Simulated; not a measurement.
# Ti3O2: one candidate structure, part 2 of 3

Where does Ti3O2 go from the start given, anti-tetradymite type (R-3m, No. 166)?

DFT PBE, scalar-relativistic, plane waves, PAW.

### Step 3. Coarse relaxation

input.yaml reads:

```yaml
crystal:
  lattice:
    - [1.5191006403, 0.8770531636, 7.0418020403]
    - [-1.5191006403, 0.8770531636, 7.0418020403]
    - [0.0, -1.7541063272, 7.0418020403]
  atoms:
    - { symbol: Ti, position: [0.0, 0.0, 0.0] }
    - { symbol: Ti, position: [0.2095, 0.2095, 0.2095] }
    - { symbol: Ti, position: [0.7905, 0.7905, 0.7905] }
    - { symbol: O, position: [0.4, 0.4, 0.4] }
    - { symbol: O, position: [0.6, 0.6, 0.6] }
basis:
  ecutwfc: 420
kpoints:
  mp_grid: { grid: [6, 6, 6] }
hamiltonian:
  xc: pbe
scf:
  occupations: { method: gaussian, width: 0.1 }
  lower_state_search: "off"
output:
  forces: true
  stress: true
  eigenvalues: true
relax:
  adjacent_minimum: "off"
  f_tol: 0.04
  max_steps: 70
  cell: { stress_tol: 0.4 }
```

Run with:

```console
dft run input.yaml --threads 1 --pin off --max-ram 2560MiB --backend cpu --events-out ev --progress --plain --runs-dir out
```

What it wrote:

```text
Warning: RAYON_NUM_THREADS=1 ignored (pool sized by the plan → 1); use --threads N
basis.fft_grid_basis auto: the FFT boxes are laid along the combinations [[1, 0, -1], [0, 1, -1], [0, 0, 1]] of the cell's own vectors, 3.038, 3.038 and 7.257 Å long. The dense box has 24×24×50 points. Along the cell's own vectors, as sized, it would have 50×50×50, 4.34 times as many. Of the 12 symmetry operations that the crystal satisfies within crystal.symmetry.tolerance (time reversal apart; of a slab, those that keep its plane) the dense box along the cell's own vectors carries 12, and the one as laid loses 8 of those. basis.fft_grid_basis: typed keeps the cell's own vectors: state it where this run's energies or levels are differenced outside the engine with another run's, or held beside a run that keeps those vectors.
Engine: dft, x86_64-unknown-linux-gnu
Pseudopotentials: kind: paw
Pseudopotential: Ti, paw, valence charge 12, recommended cutoff 420 eV (normal), Ti.paw
Pseudopotential: O, paw, valence charge 6, recommended cutoff 420 eV (normal), O.paw
Functional definition: PBE
  parameter kappa = 0.804
  parameter beta = 0.06672455060314922
  exchange = pbe_x(kappa = kappa, mu = beta*pi^2/3)
  correlation = pbe_c(beta = beta)
Crystal: 5 atoms, lattice volume = 56.292 Å³
Basis set: ecut = 420 eV, 1097 PW (Γ), FFT grids on a1−a3, a2−a3, a3, exchange–correlation on 48×48×100 points (8 copies of the dense FFT grid, shifted against one another)
Bands: 29, of which v1, the nominal top of the filled ones, is band 24 counted from 1 (23 counted from 0)
Symmetry: 12 space group operations
Space group: R-3m (ITA 166), of the structure as read, at distance tolerance 3.8e-5 Å
k-points: 32 of 216
Non-local potential: Ti, projectors of the file, l = 0: 3, l = 1: 2, l = 2: 3, l = 3: 1
Non-local potential: O, projectors of the file, l = 0: 2, l = 1: 2, l = 2: 1
PAW form: soft (Blöchl's): semilocal exchange-correlation on the pseudo side does not see the compensation charge
PAW one-centre angular grid: Ti, 590 points (default); XC on 64 Gauss nodes
PAW one-centre angular grid: O, 110 points (default); XC on 64 Gauss nodes
Initial density: superposition of atomic densities (neutral atoms: chi_scale 0, normalization atom), corrected by the library's trained network
Initial wavefunctions: pseudopotential atomic-orbital guess
Functional: x = pbe(κ = 0.804, μ = 0.2195149727645171), c = pbe(β = 0.06672455060314922)
SCF iter   1: F=—  HF=-8637.723871 eV  |F-HF|=—  |Δ(HF+E_count)|=         —  Δρ=1.87e-2  dr2=9.36e-1  ethr=1.77e-3  ⟨swp⟩=4.1  Hψ=3657  notcnv=0
preconditioner: auto → Kerker (q_TF=auto, 2.657 Å⁻¹)  [metal: Δε(μ)=0.033 eV  Ē_g=8.391 eV  σ=0.100 eV  W_gap=0.18  n_scr=16 (ndim 8)  ℏωp=24.2 eV  f_vac=0.000  D(μ)=4.25/eV (n_scr^D=44)]
SCF iter   2: F=—  HF=-8637.680836 eV  |F-HF|=—  |Δ(HF+E_count)|=   4.30e-2  Δρ=9.50e-3  dr2=3.12e-1  ethr=1.77e-3  ⟨swp⟩=1.9  Hψ=1259  notcnv=0  defer=6
SCF iter   3: F=—  HF=-8637.658386 eV  |F-HF|=—  |Δ(HF+E_count)|=   2.25e-2  Δρ=2.28e-3  dr2=1.30e-2  ethr=6.51e-4  ⟨swp⟩=2.0  Hψ=1047  notcnv=0  defer=10
SCF iter   4: F=—  HF=-8637.656700 eV  |F-HF|=—  |Δ(HF+E_count)|=   1.69e-3  Δρ=7.93e-4  dr2=7.69e-4  ethr=2.72e-5  ⟨swp⟩=2.1  Hψ=1141  notcnv=0  defer=10
SCF iter   5: F=—  HF=-8637.656575 eV  |F-HF|=—  |Δ(HF+E_count)|=   1.25e-4  Δρ=2.92e-4  dr2=3.50e-5  ethr=1.60e-6  ⟨swp⟩=2.0  Hψ=1221  notcnv=0  defer=10
SCF iter   6: F=—  HF=-8637.656554 eV  |F-HF|=—  |Δ(HF+E_count)|=   2.11e-5  Δρ=6.22e-5  dr2=2.95e-6  ethr=7.28e-8  ⟨swp⟩=2.0  Hψ=1317  notcnv=0  defer=10
SCF iter   7: F=—  HF=-8637.656554 eV  |F-HF|=—  |Δ(HF+E_count)|=   8.51e-8  Δρ=1.71e-5  dr2=1.50e-7  ethr=6.14e-9  ⟨swp⟩=2.5  Hψ=1357  notcnv=0  defer=10
SCF iter   8: F=-8637.656554 eV  HF=-8637.656554 eV  |F-HF|=1.26e-8  |Δ(HF+E_count)|=   1.76e-8  Δρ=5.01e-6  dr2=1.65e-8  ethr=2.08e-10  ⟨swp⟩=6.9  Hψ=3571  notcnv=0
SCF 1 converged in 8 iterations: F = -8637.656554 eV  dr2 = 1.65e-8
relax step   1: F+E_penalty+E_count = -8637.65655420 eV  Δ(F+E_penalty+E_count) = +0.000e0 eV  max|allowed force component| = 4.518e0 eV/Å  Δτ_max = 0.0000 Å  P = +4.697 GPa  Ω = 56.292 Å³  (8 SCF iters, dr2 threshold 1.00e-7 eV, accepted)
Crystal: 5 atoms, lattice volume = 57.010 Å³
Basis set: ecut = 420 eV, 1093 PW (Γ), FFT grids on a1−a3, a2−a3, a3, exchange–correlation on 48×48×100 points (8 copies of the dense FFT grid, shifted against one another)
Initial density: handed on by an earlier stage of this run
Initial wavefunctions: those handed on with the density
iter 1 solved again at ethr=2.83e-3 eV; its pass at ethr=3.10e-3 eV (dr2=1.36e0 eV) is discarded
SCF iter   1: F=—  HF=-8638.934429 eV  |F-HF|=—  |Δ(HF+E_count)|=         —  Δρ=2.98e-2  dr2=1.32e0  ethr=2.83e-3  ⟨swp⟩=1.0  Hψ=5491  notcnv=0
preconditioner: auto → Kerker (q_TF=auto, 2.651 Å⁻¹)  [metal: Δε(μ)=0.010 eV  Ē_g=8.773 eV  σ=0.100 eV  W_gap=0.05  n_scr=18 (ndim 8)  ℏωp=24.1 eV  f_vac=0.000  D(μ)=3.46/eV (n_scr^D=36)]
SCF iter   2: F=—  HF=-8638.844225 eV  |F-HF|=—  |Δ(HF+E_count)|=   9.02e-2  Δρ=1.42e-2  dr2=4.16e-1  ethr=2.76e-3  ⟨swp⟩=2.5  Hψ=1115  notcnv=0  defer=1
SCF iter   3: F=—  HF=-8638.797287 eV  |F-HF|=—  |Δ(HF+E_count)|=   4.69e-2  Δρ=3.95e-3  dr2=3.12e-2  ethr=8.68e-4  ⟨swp⟩=2.3  Hψ=1314  notcnv=0  defer=7
SCF iter   4: F=—  HF=-8638.792240 eV  |F-HF|=—  |Δ(HF+E_count)|=   5.05e-3  Δρ=1.56e-3  dr2=2.19e-3  ethr=6.49e-5  ⟨swp⟩=2.0  Hψ=1224  notcnv=0  defer=7
SCF iter   5: F=—  HF=-8638.791729 eV  |F-HF|=—  |Δ(HF+E_count)|=   5.11e-4  Δρ=3.70e-4  dr2=9.11e-5  ethr=4.56e-6  ⟨swp⟩=2.7  Hψ=1385  notcnv=0  defer=7
SCF iter   6: F=—  HF=-8638.791700 eV  |F-HF|=—  |Δ(HF+E_count)|=   2.89e-5  Δρ=1.04e-4  dr2=1.18e-5  ethr=1.90e-7  ⟨swp⟩=2.2  Hψ=1329  notcnv=0  defer=8
SCF iter   7: F=-8638.791699 eV  HF=-8638.791700 eV  |F-HF|=1.71e-7  |Δ(HF+E_count)|=   7.21e-7  Δρ=2.85e-5  dr2=4.10e-7  ethr=1.04e-9  ⟨swp⟩=8.2  Hψ=4887  notcnv=0
SCF 2 converged in 7 iterations: F = -8638.791699 eV  dr2 = 4.10e-7
relax step   2: F+E_penalty+E_count = -8638.79169937 eV  Δ(F+E_penalty+E_count) = -1.135e0 eV  max|allowed force component| = 5.847e-1 eV/Å  Δτ_max = 0.1488 Å  P = -1.514 GPa  Ω = 57.010 Å³  energy of the carried Pulay correction = -2.062e-3 eV  (7 SCF iters, dr2 threshold 5.00e-7 eV, accepted)
Crystal: 5 atoms, lattice volume = 56.512 Å³
iter 1 solved again at ethr=7.69e-4 eV; its pass at ethr=3.10e-3 eV (dr2=3.69e-1 eV) is discarded
SCF iter   1: F=—  HF=-8638.854498 eV  |F-HF|=—  |Δ(HF+E_count)|=         —  Δρ=1.22e-2  dr2=3.78e-1  ethr=7.69e-4  ⟨swp⟩=1.0  Hψ=5101  notcnv=0
preconditioner: auto → Kerker (q_TF=auto, 2.655 Å⁻¹)  [metal: Δε(μ)=0.088 eV  Ē_g=8.682 eV  σ=0.100 eV  W_gap=0.40  n_scr=18 (ndim 8)  ℏωp=24.2 eV  f_vac=0.000  D(μ)=1.82/eV (n_scr^D=4)]
SCF iter   2: F=—  HF=-8638.840594 eV  |F-HF|=—  |Δ(HF+E_count)|=   1.39e-2  Δρ=6.19e-3  dr2=1.28e-1  ethr=7.69e-4  ⟨swp⟩=2.3  Hψ=1043  notcnv=0
SCF iter   3: F=—  HF=-8638.832882 eV  |F-HF|=—  |Δ(HF+E_count)|=   7.71e-3  Δρ=1.25e-3  dr2=3.62e-3  ethr=2.66e-4  ⟨swp⟩=1.6  Hψ=959  notcnv=0
SCF iter   4: F=—  HF=-8638.832494 eV  |F-HF|=—  |Δ(HF+E_count)|=   3.89e-4  Δρ=6.90e-4  dr2=4.23e-4  ethr=7.54e-6  ⟨swp⟩=2.0  Hψ=1168  notcnv=0
SCF iter   5: F=—  HF=-8638.832382 eV  |F-HF|=—  |Δ(HF+E_count)|=   1.11e-4  Δρ=1.77e-4  dr2=2.62e-5  ethr=8.82e-7  ⟨swp⟩=2.0  Hψ=1234  notcnv=0
SCF iter   6: F=—  HF=-8638.832377 eV  |F-HF|=—  |Δ(HF+E_count)|=   5.03e-6  Δρ=5.55e-5  dr2=3.74e-6  ethr=5.45e-8  ⟨swp⟩=2.0  Hψ=1237  notcnv=0
SCF iter   7: F=-8638.832377 eV  HF=-8638.832377 eV  |F-HF|=7.84e-8  |Δ(HF+E_count)|=   2.61e-7  Δρ=8.55e-6  dr2=1.06e-7  ethr=1.04e-9  ⟨swp⟩=5.8  Hψ=3894  notcnv=0
SCF 3 converged in 7 iterations: F = -8638.832377 eV  dr2 = 1.06e-7
relax step   3: F+E_penalty+E_count = -8638.83237712 eV  Δ(F+E_penalty+E_count) = -4.068e-2 eV  max|allowed force component| = 2.636e-1 eV/Å  Δτ_max = 0.0294 Å  P = +0.024 GPa  Ω = 56.512 Å³  energy of the carried Pulay correction = -6.355e-4 eV  (7 SCF iters, dr2 threshold 5.00e-7 eV, accepted)
[... 11 lines left out ...]
relax step   4: F+E_penalty+E_count = -8638.83757611 eV  Δ(F+E_penalty+E_count) = -5.199e-3 eV  max|allowed force component| = 5.597e-2 eV/Å  Δτ_max = 0.0206 Å  P = -0.756 GPa  Ω = 56.692 Å³  energy of the carried Pulay correction = -1.153e-3 eV  (7 SCF iters, dr2 threshold 5.00e-7 eV, accepted)
[... 11 lines left out ...]
relax step   5: F+E_penalty+E_count = -8638.83913761 eV  Δ(F+E_penalty+E_count) = -1.561e-3 eV  max|allowed force component| = 2.686e-3 eV/Å  Δτ_max = 0.0033 Å  P = +0.058 GPa  Ω = 56.480 Å³  energy of the carried Pulay correction = -5.415e-4 eV  (6 SCF iters, dr2 threshold 5.00e-7 eV, accepted)
[... 12 lines left out ...]
relax step   6: F+E_penalty+E_count = -8638.84650362 eV  Δ(F+E_penalty+E_count) = -7.366e-3 eV  max|allowed force component| = 2.081e-3 eV/Å  Δτ_max = 0.0000 Å  P = +0.236 GPa  Ω = 56.480 Å³  stress off target by 6.42e-1 GPa  SCF on the basis re-selected at this cell (its energy is not comparable with the rows above)  (6 SCF iters)
[... 13 lines left out ...]
relax step   7: F+E_penalty+E_count = -8638.84660093 eV  Δ(F+E_penalty+E_count) = -9.731e-5 eV  max|allowed force component| = 5.957e-3 eV/Å  Δτ_max = 0.0010 Å  P = +0.001 GPa  Ω = 56.541 Å³  energy of the carried Pulay correction = -1.738e-4 eV  (6 SCF iters, dr2 threshold 5.00e-7 eV, accepted)
iter 1 solved again at ethr=7.87e-8 eV; its pass at ethr=3.10e-3 eV (dr2=3.78e-5 eV) is discarded
SCF iter   1: F=—  HF=-8638.846747 eV  |F-HF|=—  |Δ(HF+E_count)|=         —  Δρ=4.74e-5  dr2=4.23e-8  ethr=7.87e-8  ⟨swp⟩=3.5  Hψ=5753  notcnv=0
preconditioner: auto → Kerker (q_TF=auto, 2.655 Å⁻¹)  [metal: Δε(μ)=0.051 eV  Ē_g=8.642 eV  σ=0.100 eV  W_gap=0.28  n_scr=18 (ndim 8)  ℏωp=24.2 eV  f_vac=0.000  D(μ)=1.68/eV (n_scr^D=4)]
SCF iter   2: F=—  HF=-8638.846777 eV  |F-HF|=—  |Δ(HF+E_count)|=   2.94e-5  Δρ=2.42e-5  dr2=1.21e-8  ethr=8.82e-11  ⟨swp⟩=2.3  Hψ=1720  notcnv=0
iter 3 did not close the SCF: its close was put off for the readings that it lacked (scf_convergence_deferred on its scf_iter line)
SCF iter   3: F=-8638.846778 eV  HF=-8638.846778 eV  |F-HF|=7.82e-10  |Δ(HF+E_count)|=   9.97e-7  Δρ=1.86e-6  dr2=1.31e-9  ethr=2.51e-11  ⟨swp⟩=2.0  Hψ=1233  notcnv=0
iter 4 did not close the SCF: its close was put off for the readings that it lacked (scf_convergence_deferred on its scf_iter line)
SCF iter   4: F=-8638.846778 eV  HF=-8638.846778 eV  |F-HF|=6.91e-11  |Δ(HF+E_count)|=  7.28e-12  Δρ=6.12e-7  dr2=1.78e-10  ethr=2.74e-12  ⟨swp⟩=2.0  Hψ=1170  notcnv=0
iter 5 did not close the SCF: its close was put off for the readings that it lacked (scf_convergence_deferred on its scf_iter line)
SCF iter   5: F=-8638.846778 eV  HF=-8638.846778 eV  |F-HF|=0.00e0  |Δ(HF+E_count)|=  1.27e-11  Δρ=1.56e-7  dr2=2.19e-11  ethr=1.00e-12  ⟨swp⟩=1.9  Hψ=979  notcnv=0
SCF iter   6: F=-8638.846778 eV  HF=-8638.846778 eV  |F-HF|=0.00e0  |Δ(HF+E_count)|=  1.09e-11  Δρ=6.63e-8  dr2=1.69e-12  ethr=1.00e-12  ⟨swp⟩=2.0  Hψ=2173  notcnv=0
SCF 8 converged in 6 iterations: F = -8638.846778 eV  dr2 = 1.69e-12
relax step   8: F+E_penalty+E_count = -8638.84677776 eV  Δ(F+E_penalty+E_count) = -1.768e-4 eV  max|allowed force component| = 5.894e-3 eV/Å  Δτ_max = 0.0000 Å  P = +0.002 GPa  Ω = 56.541 Å³  stress off target by 8.48e-2 GPa  SCF on the basis re-selected at this cell (its energy is not comparable with the rows above)  (6 SCF iters)
basis re-selected at this cell: Δ(F+E_penalty+E_count) = -1.768e-4 eV, ΔP = +0.001 GPa vs the last step (what re-selecting the basis moved, of the pressure what is left beyond the Pulay correction that the steps carried, after the strain that the cell walked since its last selection, with what the two solves' SCF thresholds leave and, on support functions, any second-order correction that the steps lacked; it is no measure of the basis error at this ecutwfc). This SCF's stress stands 8.48e-2 GPa from its target on what of the cell is left free (relax.cell.stress_tol is 4.00e-1 GPa) and its largest allowed force component is 5.89e-3 eV/Å (relax.f_tol is 4.00e-2 eV/Å): within both
SCF converged after 6 iterations
Free energy (F): -8638.846778 eV
Harris-Foulkes:  -8638.846778 eV  (|F-HF|=0.00e0)
Internal energy: -8638.838395 eV  (E = F + TS)
E sigma→0 (E₀):  -8638.842587 eV
Entropy (-TS):   -0.008382 eV (-1.676 meV/atom)
Fermi energy:    15.879765 eV
--- Per-component energies (eV) ---
  E_band       = -369.077922
  E_kinetic    = 1174.414147
  E_local      = -2737.275650  (includes V_loc(G=0)·N_el)
  E_nonlocal   = 120.560431
  E_hartree    = 1108.076523
  E_xc         = -442.934520
  E_vxc        = -558.409896  (∫ρ·V_xc dr)
  E_paw        = -3459.561024  (= ΣΔE_a)
  E_vpaw       = -584.525221  (= ΣTr[D̂ρ^β])
  E_aug_tail   = 0.005261  (compensation charges beyond the density's cutoff)
  E_ewald      = -4402.123563
  E_smearing   = -0.008382  (= −TS)
  E_closure    = 0.000000  (closes the sum)
  Σ components = -8638.846778   (vs F -8638.846778, Δ=0.00e0)
--- Forces (eV/Å), atoms counted from 1 ---
  atom   1  Ti     0.00000000     0.00000000     0.00000000
  atom   2  Ti     0.00000000    -0.00000000     0.00350454
  atom   3  Ti     0.00000000     0.00000000    -0.00350454
  atom   4  O      0.00000000     0.00000000     0.00589431
  atom   5  O      0.00000000    -0.00000000    -0.00589431
  max |Σ_I F_I| component: 1.73e-18 eV/Å
--- Stress (GPa, compression-positive) ---
       -0.040008       0.000000      -0.000000
        0.000000      -0.040008      -0.000000
       -0.000000      -0.000000       0.084847
  P = ⅓ Tr σ = 0.0016 GPa (0.016 kbar)
--- Band table (eV; the first three rows and the last of 32) ---
  k-point 0: bands = ["-42.0657", "-41.3435", "-41.2615", "-18.5193", "-18.1255", "-18.1255", "-17.8612", "-17.4286", "-17.3492", "-17.3492", "-17.2862", "-17.2862", "-5.6981", "-5.0507", "7.1080", "9.0540", "9.3697", "9.3697", "10.2699", "10.2699", "12.5985", "14.9687", "15.2119", "15.7454", "15.7454", "16.4746", "16.4746", "16.5210", "16.5210"]
  k-point 1: bands = ["-42.0464", "-41.3209", "-41.2484", "-18.4791", "-18.2758", "-18.1551", "-17.8051", "-17.5281", "-17.4205", "-17.3830", "-17.3691", "-17.3070", "-5.4814", "-5.0445", "7.5230", "8.6097", "9.2167", "9.3766", "9.3870", "10.0447", "13.1644", "14.3279", "15.2115", "15.9339", "16.1668", "16.3358", "16.5415", "16.6627", "17.2133"]
  k-point 2: bands = ["-42.0074", "-41.2725", "-41.2250", "-18.5576", "-18.3938", "-18.2138", "-17.7660", "-17.7483", "-17.5938", "-17.4478", "-17.4084", "-17.3506", "-5.1434", "-4.9478", "7.5514", "8.0604", "8.4582", "9.0729", "9.2194", "9.7918", "13.6188", "13.9694", "14.8536", "15.5252", "16.5917", "16.8627", "17.0247", "17.1752", "17.7334"]
  k-point 31: bands = ["-42.0657", "-41.3443", "-41.2608", "-18.5381", "-18.1255", "-18.1255", "-17.7969", "-17.4749", "-17.3490", "-17.3490", "-17.2864", "-17.2864", "-5.6722", "-5.0780", "7.2626", "8.7161", "9.3939", "9.3939", "10.2314", "10.2314", "13.3502", "14.1645", "15.6179", "15.6179", "15.9101", "16.3698", "16.7768", "16.7768", "17.1397"]
--- Relaxed structure (6 steps of the walk, 6 accepted, 2 SCFs on fresh bases) ---
  F+E_penalty+E_count = -8638.84677776 eV   max|allowed force component| = 5.894e-3 eV/Å   (the final SCF, on the basis selected at the relaxed cell)
  cell:  # Å, volume = 56.5405 Å³
    - [1.4763944731691152, 0.8523967465142643, 7.4879765416608866]
    - [-1.4763944731691152, 0.8523967465142643, 7.4879765416608866]
    - [9.185606119219211e-18, -1.7047934930285287, 7.4879765416608866]
  atoms:
    - { symbol: Ti, position: [1.2419970732866237e-19, 1.2419970732866352e-19, 1.241997073286628e-19] }
    - { symbol: Ti, position: [0.2166725334936417, 0.2166725334936417, 0.2166725334936417] }
    - { symbol: Ti, position: [0.7833274665063581, 0.7833274665063581, 0.7833274665063581] }
    - { symbol: O, position: [0.39225528665468845, 0.39225528665468845, 0.39225528665468845] }
    - { symbol: O, position: [0.6077447133453118, 0.6077447133453118, 0.6077447133453118] }
```

Run time: 37 s. Hardware: 1 thread of Intel Xeon Platinum 8488C (Sapphire Rapids), shared host; peak memory 0.4 GiB.

The steps of the relaxation:

| step | E - E(step 1) (eV/cell) | largest force component (eV/Å) | pressure (GPa) | volume (Å³) |
| --- | --- | --- | --- | --- |
| 1 | 0.0000 | 4.5177 | 4.70 | 56.29 |
| 2 | -1.1351 | 0.5847 | -1.51 | 57.01 |
| 3 | -1.1758 | 0.2636 | 0.02 | 56.51 |
| 4 | -1.1810 | 0.0560 | -0.76 | 56.69 |
| 5 | -1.1826 | 0.0027 | 0.06 | 56.48 |
| 6 | -1.1899 | 0.0021 | 0.24 | 56.48 |
| 7 | -1.1900 | 0.0060 | 0.00 | 56.54 |
| 8 | -1.1902 | 0.0059 | 0.00 | 56.54 |

Step 1 is the start. Steps 6, 8 each repeat the geometry before them on a plane-wave basis chosen anew, so the energy can jump there without any move.

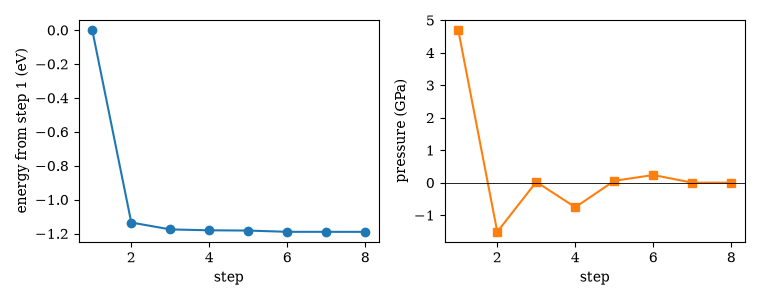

Energy and pressure along the relaxation.

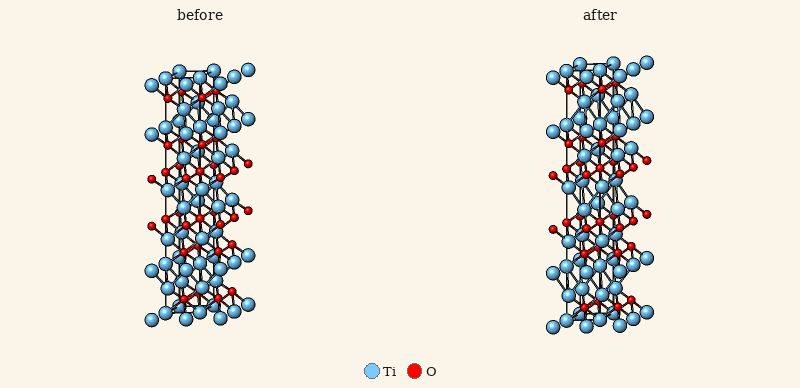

Before and after, at one scale.

Lengths and angles in the start's conventional setting:

|  | before | after | change |
| --- | --- | --- | --- |
| a (Å) | 3.038 | 2.953 | -2.8 % |
| b (Å) | 3.038 | 2.953 | -2.8 % |
| c (Å) | 21.125 | 22.464 | +6.3 % |
| volume (Å³/atom) | 11.26 | 11.31 | +0.4 % |
| shortest distance (Å) | 2.130 | 2.142 | +0.6 % |
| space group (0.01 Å) | R-3m | R-3m | same |

Forces and stress were held to the start's 12 operations: a distortion of lower symmetry was not tested.

(Continued in part 3 of 3.)
